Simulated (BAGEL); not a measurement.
# CH5BFO− (SMILES C[BH-](O)F): B3LYP/6-31G(d) (density fitting with qzvpp-jkfit, spherical functions)

Aim: the energy change on altering one bond length of CH5BFO− at B3LYP/6-31G* (density fitting with qzvpp-jkfit, spherical functions), from 2 runs. 

Program for the calculation: BAGEL 1.2.2.

**1. Starting point**

CH5BFO−: 9 atoms, total charge -1, spin state singlet. SMILES: `C[BH-](O)F`. Geometry: relaxed at GFN2-xTB. This is one conformer, not always the lowest.

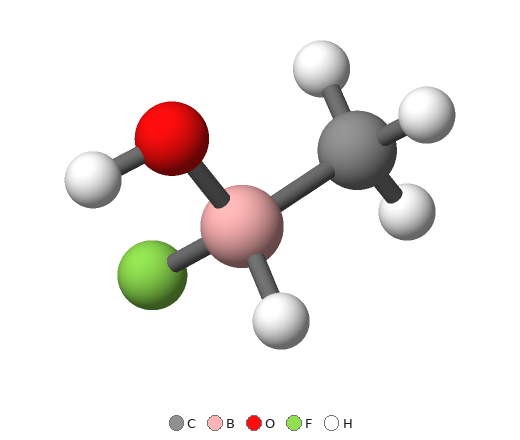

The structure, seen from a chosen angle (carbon grey, boron pink, oxygen red, fluorine green, hydrogen white).

**2. A single-point energy at B3LYP/6-31G(d) (density fitting with qzvpp-jkfit, spherical functions)**

The input, input.json:

```json
{ "bagel": [

{
  "title": "molecule",
  "basis": "6-31gs.json",
  "df_basis": "qzvpp-jkfit",
  "angstrom": true,
  "geometry": [
    { "atom": "C", "xyz": [   -0.514550,    0.758990,   -0.631140 ] },
    { "atom": "B", "xyz": [    0.277390,   -0.485140,    0.087140 ] },
    { "atom": "O", "xyz": [    0.819160,   -0.054490,    1.397570 ] },
    { "atom": "F", "xyz": [   -0.659630,   -1.585220,    0.327010 ] },
    { "atom": "H", "xyz": [   -0.967480,    0.449140,   -1.574770 ] },
    { "atom": "H", "xyz": [   -1.309970,    1.147560,    0.004940 ] },
    { "atom": "H", "xyz": [    0.166530,    1.583190,   -0.845590 ] },
    { "atom": "H", "xyz": [    1.164420,   -0.956320,   -0.640040 ] },
    { "atom": "H", "xyz": [    1.024130,   -0.857700,    1.874880 ] }
  ]
},
{ "title": "ks", "xc_func": "b3lyp", "charge": -1 },
{ "title": "print", "file": "orbitals.molden", "orbitals": true }

]}
```

The basis set 6-31G* is read from a file made from the Basis Set Exchange's data (not shown).

The run is started by

```
$ BAGEL_NUM_THREADS=1 BAGEL input.json > input.out
```

Standard output:

```text
* using 1 threads per process

  ===============================================================
  ===============================================================

  *** Geometry ***

  { "atom" : "C", "xyz" : [     -0.972359,      1.434283,     -1.192682 ] },
  { "atom" : "B", "xyz" : [      0.524191,     -0.916782,      0.164671 ] },
  { "atom" : "O", "xyz" : [      1.547988,     -0.102971,      2.641025 ] },
  { "atom" : "F", "xyz" : [     -1.246520,     -2.995632,      0.617959 ] },
  { "atom" : "H", "xyz" : [     -1.828272,      0.848752,     -2.975884 ] },
  { "atom" : "H", "xyz" : [     -2.475485,      2.168574,      0.009335 ] },
  { "atom" : "H", "xyz" : [      0.314696,      2.991796,     -1.597934 ] },
  { "atom" : "H", "xyz" : [      2.200435,     -1.807183,     -1.209500 ] },
  { "atom" : "H", "xyz" : [      1.935325,     -1.620818,      3.543010 ] },

  Number of auxiliary basis functions:      394

  Since a DF basis is specified, we compute 2- and 3-index integrals:
    o Being stored without compression. Storage requirement is 0.014 GB

  Number of basis functions:       66
  Number of electrons      :       33

    * METHOD: MOLECULE                             0.14

  *** Kohn-Sham DFT ***

    * Removing 16683 points whose weight is below 1.00e-10
    * Grid points: 117471

  === Nuclear Repulsion ===
   116.8775406444

       - DIIS with orbital gradients will be used.

  === KS iteration (b3lyp / 6-31gs.json) ===
      0       -209.10934846          0.15248502           0.26
      1       -150.73249734          0.19074226           0.25
      2       -199.79491587          0.18961403           0.25
      3       -225.90139326          0.12565317           0.25
      4       -239.74525001          0.06163486           0.25
      5       -240.31552648          0.04914020           0.25
      6       -240.65439496          0.03677082           0.25
      7       -241.08349061          0.01143987           0.25
      8       -241.13182686          0.00211801           0.25
      9       -241.13298217          0.00042162           0.26
     10       -241.13302743          0.00008983           0.25
     11       -241.13302935          0.00003200           0.25
     12       -241.13302962          0.00000977           0.25
     13       -241.13302964          0.00000474           0.25
     14       -241.13302965          0.00000091           0.25
     15       -241.13302965          0.00000038           0.26
     16       -241.13302965          0.00000006           0.25
     17       -241.13302965          0.00000002           0.26
     18       -241.13302965          0.00000001           0.25
    * SCF iteration converged.

    * Permanent dipole moment:
           (    0.245898,     0.025866,    -0.326379) a.u.

    * METHOD: KS                                   5.33

    * METHOD: PRINT                                0.01

  ===============================================================
```

Wall time 5.7 s (1 thread of Arm Neoverse V1, shared host); peak memory 0.37 GiB.

**3. The distorted shape, same level**

The input, dft.json:

```json
{ "bagel" : [

{
  "title" : "molecule",
  "basis" : "6-31gs.json",
  "df_basis" : "qzvpp-jkfit",
  "angstrom" : "true",
  "geometry" : [
    { "atom" : "C", "xyz" : [      -0.373966,       0.924038,      -0.667128 ] },
    { "atom" : "B", "xyz" : [       0.417974,      -0.320092,       0.051152 ] },
    { "atom" : "O", "xyz" : [       0.959744,       0.110558,       1.361582 ] },
    { "atom" : "F", "xyz" : [      -0.659630,      -1.585220,       0.327010 ] },
    { "atom" : "H", "xyz" : [      -0.826896,       0.614188,      -1.610758 ] },
    { "atom" : "H", "xyz" : [      -1.169386,       1.312608,      -0.031048 ] },
    { "atom" : "H", "xyz" : [       0.307114,       1.748238,      -0.881578 ] },
    { "atom" : "H", "xyz" : [       1.305004,      -0.791272,      -0.676028 ] },
    { "atom" : "H", "xyz" : [       1.164714,      -0.692652,       1.838892 ] }
  ]
},

{
  "title" : "ks",
  "xc_func" : "b3lyp",
  "charge" : -1
},

{
  "title" : "print",
  "file" : "orbitals.molden",
  "orbitals" : "true"
}

]}
```

The basis set 6-31G* is read from a file made from the Basis Set Exchange's data (not shown).

The run is started by

```
$ BAGEL_NUM_THREADS=1 BAGEL dft.json > dft.out
```

Standard output:

```text
* using 1 threads per process

  ===============================================================
  ===============================================================

  *** Geometry ***

  { "atom" : "C", "xyz" : [     -0.706693,      1.746179,     -1.260689 ] },
  { "atom" : "B", "xyz" : [      0.789856,     -0.604886,      0.096663 ] },
  { "atom" : "O", "xyz" : [      1.813653,      0.208924,      2.573017 ] },
  { "atom" : "F", "xyz" : [     -1.246520,     -2.995632,      0.617959 ] },
  { "atom" : "H", "xyz" : [     -1.562607,      1.160647,     -3.043891 ] },
  { "atom" : "H", "xyz" : [     -2.209819,      2.480470,     -0.058672 ] },
  { "atom" : "H", "xyz" : [      0.580361,      3.303691,     -1.665941 ] },
  { "atom" : "H", "xyz" : [      2.466100,     -1.495287,     -1.277508 ] },
  { "atom" : "H", "xyz" : [      2.200990,     -1.308923,      3.475002 ] },

  Number of auxiliary basis functions:      394

  Since a DF basis is specified, we compute 2- and 3-index integrals:
    o Being stored without compression. Storage requirement is 0.014 GB

  Number of basis functions:       66
  Number of electrons      :       33

    * METHOD: MOLECULE                             0.14

  *** Kohn-Sham DFT ***

    * Removing 16348 points whose weight is below 1.00e-10
    * Grid points: 117806

  === Nuclear Repulsion ===
   112.3867576533

       - DIIS with orbital gradients will be used.

  === KS iteration (b3lyp / 6-31gs.json) ===
      0       -210.35899090          0.14881993           0.27
      1       -156.12033136          0.17435505           0.26
      2       -199.19491430          0.18673512           0.25
      3       -223.54884567          0.13630746           0.25
      4       -233.22728882          0.12718483           0.25
      5       -233.84775073          0.12347910           0.25
      6       -234.03021853          0.11740893           0.25
      7       -156.00586417          0.21991836           0.25
      8       -240.89395786          0.02459289           0.25
      9       -240.58491550          0.04216897           0.25
     10       -241.11418881          0.00425880           0.25
     11       -241.11685663          0.00308219           0.25
     12       -241.11959668          0.00053052           0.25
     13       -241.11967588          0.00015132           0.24
     14       -241.11968359          0.00002242           0.24
     15       -241.11968378          0.00000702           0.25
     16       -241.11968379          0.00000191           0.26
     17       -241.11968379          0.00000075           0.25
     18       -241.11968379          0.00000028           0.25
     19       -241.11968379          0.00000016           0.25
     20       -241.11968379          0.00000002           0.25
     21       -241.11968379          0.00000001           0.25
     22       -241.11968379          0.00000000           0.25
    * SCF iteration converged.

    * Permanent dipole moment:
           (    0.020853,    -0.256157,    -0.274498) a.u.

    * METHOD: KS                                   6.35

    * METHOD: PRINT                                0.01

  ===============================================================
```

Wall time 6.9 s (1 thread of Arm Neoverse V1, shared host); peak memory 0.37 GiB.

**4. Results**

At B3LYP/6-31G* (density fitting with qzvpp-jkfit, spherical functions):

```
                                                              quantity          value
                                             first shape: total energy  -241.13303 Eh
                                              first shape: HOMO energy       -0.24 eV
                                              first shape: LUMO energy        8.19 eV
    first shape: HOMO–LUMO gap (to an unbound level, set by the basis)        8.43 eV
                                         distorted shape: total energy  -241.11968 Eh
                                          distorted shape: HOMO energy       -0.63 eV
                                          distorted shape: LUMO energy        8.03 eV
distorted shape: HOMO–LUMO gap (to an unbound level, set by the basis)        8.65 eV
     energy change with the B2–F4 bond stretched from 1.465 to 1.685 Å       0.363 eV
```

**Reading.** With the B2–F4 bond stretched from 1.465 to 1.685 Å the energy rises by 0.36 eV (35.0 kJ/mol). The first shape isn't relaxed at this level, so the change isn't measured from a minimum.
